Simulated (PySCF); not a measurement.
**Run report: RaN₂H₄, single-point calculation**

RaN₂H₄ (Ra(NH2)2), computed with RKS TPSS, Ra CRENBL with ECP78, N def2-SVP, H def2-SVP; non-relativistic Hamiltonian with a scalar-relativistic core potential; density fitting (PySCF 2.14.0).

It belongs to a series of runs on one base structure; here: finer grid at the relaxed geometry.

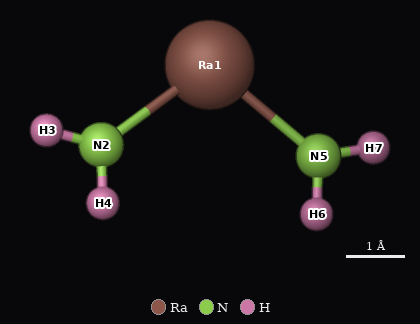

The structure as given in the input (ball-and-stick view, seen at a tilt; atoms are numbered from 1 in the order of the input). Sticks mark near contacts. Bond lengths as drawn: H–N 1.03 Å and N–Ra 2.51 Å.

Input file
```python
mol = gto.M(atom='''
Ra    -0.02627     1.34762     0.00087
N      0.07366    -0.17212     1.99739
H      0.13035     0.03118     3.00744
H      0.08419    -1.20327     1.96462
N     -0.07123    -0.17073    -1.99738
H     -0.05929    -1.20181    -1.96460
H     -0.11238     0.03121    -3.00834''',
    basis={'Ra': 'CRENBL', 'N': 'def2-SVP', 'H': 'def2-SVP'},
    ecp={'Ra': 'CRENBL'},
    charge=0, spin=0)
mf = dft.RKS(mol, xc='TPSS')
mf.grids.atom_grid = (75, 302)  # f atoms: at least (60, 302), unpruned
mf = mf.density_fit()  # Ra AutoAux, N def2-universal-JKFIT, H def2-universal-JKFIT
mf.conv_tol = 1e-09; mf.max_cycle = 55
mf.kernel(dm0)
```

The script is an equivalent of the set-up of the self-consistent field. The run itself was carried out by a driver, which started from the orbitals of the step before it where there was one and computed the further properties.

Launch command:
```bash
OMP_NUM_THREADS=2 python <driver script>
```

What the program printed
```
init E= -135.938287850028
  HOMO = -0.128401826494729  LUMO = -0.0615236769410714  gap/eV = 1.81985
cycle= 1 E= -135.938288236213  delta_E= -3.86e-07  |g|= 0.000103  |ddm|= 0.00846
  HOMO = -0.128421551409776  LUMO = -0.0615216510621863  gap/eV = 1.82044
cycle= 2 E= -135.938288232793  delta_E= 3.42e-09  |g|= 0.000156  |ddm|= 0.00102
  HOMO = -0.128406416186338  LUMO = -0.0615223257853668  gap/eV = 1.82001
cycle= 3 E= -135.938288238478  delta_E= -5.68e-09  |g|= 6.12e-05  |ddm|= 0.000505
  HOMO = -0.128409124599306  LUMO = -0.0615225539316491  gap/eV = 1.82008
cycle= 4 E= -135.93828823941  delta_E= -9.32e-10  |g|= 7.59e-06  |ddm|= 0.000124
  HOMO = -0.128408989419418  LUMO = -0.0615223774755176  gap/eV = 1.82008
Extra cycle  E= -135.938288239385  delta_E= 2.56e-11  |g|= 1.24e-05  |ddm|= 2.85e-05
converged SCF energy = -135.938288239385
```

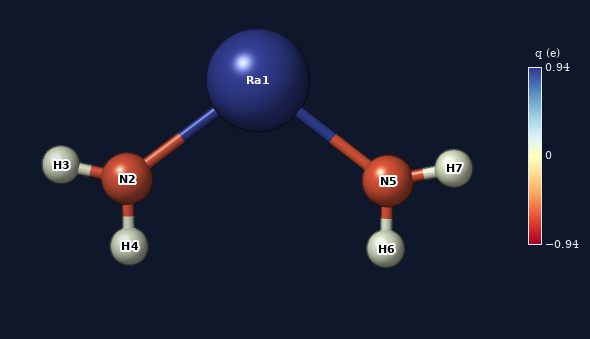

Mulliken charges, as the colour of each atom (ball-and-stick view, seen on its broad side; atoms are numbered from 1 in the order of the input). By element: Ra +0.90, N −0.62 and H +0.08 to +0.09 e.

Key numbers

- outcome: converged
- total energy: −135.938288 hartree
- HOMO: −3.49 eV
- LUMO: −1.67 eV
- largest force (length of the vector): 0.025 eV/Å
- dipole moment: 5.73 D
- hardware: 2 threads of Intel Xeon (Granite Rapids), 64 GiB of memory available, shared host
- wall time: 16 s (CPU time 33 s)
- peak memory: 1.2 GiB
